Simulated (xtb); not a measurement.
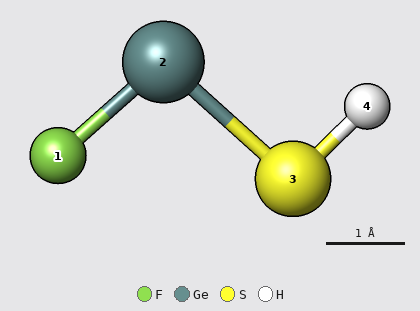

Fig. 1: The structure as given in the input (ball-and-stick view, seen on its broad side; atoms are numbered from 1 in the order of the input). Sticks mark near contacts.

# Single-point calculation, with input and output: GeHSF

System: GeHSF, SMILES [F][Ge][SH].
Method: GFN2-xTB (xtb 6.7.1).

The geometry comes from this level: GFN2-xTB.

The input (start.xyz):
```
4

F     -1.975130     0.498120     0.589400
Ge    -0.315090    -0.050140     1.054900
S      0.543960    -0.020840    -1.023630
H      1.746260    -0.427140    -0.620670
```

File xcontrol:
```
$chrg 0
$spin 0
$end
```

Machine: 1 thread of Intel Xeon @ 2.70GHz, 189 GiB of memory available, shared host.

Run as:
```bash
xtb start.xyz --iterations 250 --input xcontrol --scc --gfn 2 -P 1 > xtb.out
```

Log:
```
* xtb version 6.7.1
   ID    Z sym.   atoms
    1    9 F      1
    2   32 Ge     2
    3   16 S      3
    4    1 H      4

           -------------------------------------------------
          |                Calculation Setup                |
           -------------------------------------------------

          program call               : xtb start.xyz --iterations 250 --input xcontrol --scc --gfn 2 -P 1
          coordinate file            : start.xyz
          omp threads                :                     1

           -------------------------------------------------
          |                 G F N 2 - x T B                 |
           -------------------------------------------------

      * Hamiltonian:
        H0-scaling (s, p, d)           1.850000    2.230000    2.230000
        zeta-weighting                 0.500000
      * Dispersion:
        s8                             2.700000
        a1                             0.520000
        a2                             5.000000
        s9                             5.000000
      * Repulsion:
        kExp                           1.500000    1.000000
        rExp                           1.000000
      * Coulomb:
        alpha                          2.000000
        third order                    shell-resolved
        anisotropic                    true
        a3                             3.000000
        a5                             4.000000
        cn-shift                       1.200000
        cn-exp                         4.000000
        max-rad                        5.000000

          ...................................................
          :                      SETUP                      :
          :.................................................:
          :  # basis functions                  25          :
          :  # atomic orbitals                  23          :
          :  # shells                            9          :
          :  # electrons                        18          :
          :  max. iterations                   250          :
          :  Hamiltonian                  GFN2-xTB          :
          :  restarted?                      false          :
          :  GBSA solvation                  false          :
          :  PC potential                    false          :
          :  electronic temp.          300.0000000     K    :
          :  accuracy                    1.0000000          :
          :  -> integral cutoff          0.2500000E+02      :
          :  -> integral neglect         0.1000000E-07      :
          :  -> SCF convergence          0.1000000E-05 Eh   :
          :  -> wf. convergence          0.1000000E-03 e    :
          :  Broyden damping             0.4000000          :
          :  net charge                          0          :
          :  unpaired electrons                  0          :
          ...................................................

 iter      E             dE          RMSdq      gap      omega  full diag
   1    -10.2038356 -0.102038E+02  0.199E+01    1.89       0.0  T
   2    -10.3140773 -0.110242E+00  0.154E+01    5.10       1.0  T
   3    -10.5399313 -0.225854E+00  0.729E+00    3.68       1.0  T
   4    -10.1266193  0.413312E+00  0.150E+01    1.73       1.0  T
   5    -10.5424745 -0.415855E+00  0.207E+00    3.67       1.0  T
   6    -10.5441773 -0.170277E-02  0.113E+00    3.56       1.0  T
   7    -10.5439843  0.192991E-03  0.891E-01    3.54       1.0  T
   8    -10.5456979 -0.171364E-02  0.553E-01    3.42       1.0  T
   9    -10.5457632 -0.652428E-04  0.435E-01    3.40       1.0  T
  10    -10.5460342 -0.271028E-03  0.135E-01    3.33       1.0  T
  11    -10.5460524 -0.181847E-04  0.305E-02    3.32       1.6  T
  12    -10.5460533 -0.945954E-06  0.138E-02    3.31       3.6  T
  13    -10.5460535 -0.192791E-06  0.619E-03    3.31       8.1  T
  14    -10.5460536 -0.467198E-07  0.230E-03    3.31      21.7  T
  15    -10.5460536 -0.879455E-08  0.286E-05    3.31    1745.8  T
  16    -10.5460536  0.310152E-11  0.444E-05    3.31    1125.2  T

   *** convergence criteria satisfied after 16 iterations ***

         #    Occupation            Energy/Eh            Energy/eV
      -------------------------------------------------------------
         1        2.0000           -0.7905495             -21.5119
       ...           ...                  ...                  ...
         3        2.0000           -0.6497536             -17.6807
         4        2.0000           -0.5031982             -13.6927
         5        2.0000           -0.4886352             -13.2964
         6        2.0000           -0.4884581             -13.2916
         7        2.0000           -0.4813317             -13.0977
         8        2.0000           -0.4104139             -11.1679
         9        2.0000           -0.4020046             -10.9391 (HOMO)
        10                         -0.2803882              -7.6298 (LUMO)
        11                         -0.1953040              -5.3145
        12                         -0.1727966              -4.7020
        13                         -0.1437029              -3.9104
        14                         -0.0293468              -0.7986
       ...                                ...                  ...
        23                          0.7869113              21.4129
      -------------------------------------------------------------
                  HL-Gap            0.1216164 Eh            3.3094 eV
             Fermi-level           -0.3411964 Eh           -9.2844 eV

 SCC (total)                   0 d,  0 h,  0 min,  0.007 sec
 SCC setup                      ...        0 min,  0.000 sec (  2.646%)
 Dispersion                     ...        0 min,  0.000 sec (  0.733%)
 classical contributions        ...        0 min,  0.000 sec (  0.288%)
 integral evaluation            ...        0 min,  0.001 sec ( 14.278%)
 iterations                     ...        0 min,  0.004 sec ( 60.941%)
 molecular gradient             ...        0 min,  0.001 sec ( 19.385%)
 printout                       ...        0 min,  0.000 sec (  1.479%)

         :::::::::::::::::::::::::::::::::::::::::::::::::::::
         ::                     SUMMARY                     ::
         :::::::::::::::::::::::::::::::::::::::::::::::::::::
         :: total energy             -10.531522145923 Eh    ::
         :: gradient norm              0.000150870181 Eh/a0 ::
         :: HOMO-LUMO gap              3.309350764567 eV    ::
         ::.................................................::
         :: SCC energy               -10.546053582612 Eh    ::
         :: -> isotropic ES            0.000235196538 Eh    ::
         :: -> anisotropic ES          0.000972924576 Eh    ::
         :: -> anisotropic XC          0.000257435366 Eh    ::
         :: -> dispersion             -0.002023926513 Eh    ::
         :: repulsion energy           0.014531436690 Eh    ::
         :: add. restraining           0.000000000000 Eh    ::
         :: total charge               0.000000000000 e     ::
         :::::::::::::::::::::::::::::::::::::::::::::::::::::

           -------------------------------------------------
          |                Property Printout                |
           -------------------------------------------------

    * Orbital Energies and Occupations

         #    Occupation            Energy/Eh            Energy/eV
      -------------------------------------------------------------
         1        2.0000           -0.7905495             -21.5119
         2        2.0000           -0.7164080             -19.4945
         3        2.0000           -0.6497536             -17.6807
         4        2.0000           -0.5031982             -13.6927
         5        2.0000           -0.4886352             -13.2964
         6        2.0000           -0.4884581             -13.2916
         7        2.0000           -0.4813317             -13.0977
         8        2.0000           -0.4104139             -11.1679
         9        2.0000           -0.4020046             -10.9391 (HOMO)
        10                         -0.2803882              -7.6298 (LUMO)
        11                         -0.1953040              -5.3145
        12                         -0.1727966              -4.7020
        13                         -0.1437029              -3.9104
        14                         -0.0293468              -0.7986
        15                         -0.0215858              -0.5874
        16                         -0.0155107              -0.4221
        17                          0.0041372               0.1126
        18                          0.0164495               0.4476
        19                          0.0615377               1.6745
        20                          0.1034417               2.8148
       ...                                ...                  ...
        23                          0.7869113              21.4129
      -------------------------------------------------------------
                  HL-Gap            0.1216164 Eh            3.3094 eV
             Fermi-level           -0.3411964 Eh           -9.2844 eV

     #   Z          covCN         q      C6AA      α(0)
     1   9 F        0.711    -0.298    12.309     4.143
     2  32 Ge       1.595     0.425   246.850    32.894
     3  16 S        1.807    -0.299   153.996    20.887
     4   1 H        0.923     0.172     1.252     1.750

 Mol. C6AA /au·bohr⁶  :       1044.014712
 Mol. C8AA /au·bohr⁸  :      64287.737588
 Mol. α(0) /au        :         59.673689

Wiberg/Mayer (AO) data.
largest (>0.10) Wiberg bond orders for each atom

 ---------------------------------------------------------------------------
     #   Z sym  total        # sym  WBO       # sym  WBO       # sym  WBO
 ---------------------------------------------------------------------------
     1   9 F    1.222 --     2 Ge   1.195
     2  32 Ge   2.559 --     3 S    1.317     1 F    1.195
     3  16 S    2.259 --     2 Ge   1.317     4 H    0.919
     4   1 H    0.970 --     3 S    0.919
 ---------------------------------------------------------------------------

Topologies differ in total number of bonds
Writing topology from bond orders to xtbtopo.mol

molecular dipole:
                 x           y           z       tot (Debye)
 q only:        1.119      -0.448       0.892
   full:        1.122      -0.512       1.359       4.664
molecular quadrupole (traceless):
                xx          xy          yy          xz          yz          zz
 q only:       -2.588       0.937       0.855       0.995      -0.379       1.733
  q+dip:       -2.820       1.044       1.467       2.053      -0.553       1.352
   full:       -3.243       1.687       3.004       2.050      -0.162       0.239

           -------------------------------------------------
          | TOTAL ENERGY              -10.531522145923 Eh   |
          | GRADIENT NORM               0.000150870181 Eh/α |
          | HOMO-LUMO GAP               3.309350764567 eV   |
           -------------------------------------------------

------------------------------------------------------------------------
------------------------------------------------------------------------
 total:
 *  cpu-time:     0 d,  0 h,  0 min,  0.022 sec
 * ratio c/w:     1.000 speedup
 SCF:
 *  cpu-time:     0 d,  0 h,  0 min,  0.007 sec
 * ratio c/w:     1.000 speedup
```

Standard error:
```
normal termination of xtb
```

Results in brief:

- outcome: converged
- electrons treated: 18
- total energy: −10.531522 hartree
- dispersion energy: −0.002024 hartree
- basis functions: 25
- HOMO: −10.94 eV
- LUMO: −7.63 eV
- dipole moment: 4.66 D
- peak memory: 0.071 GiB
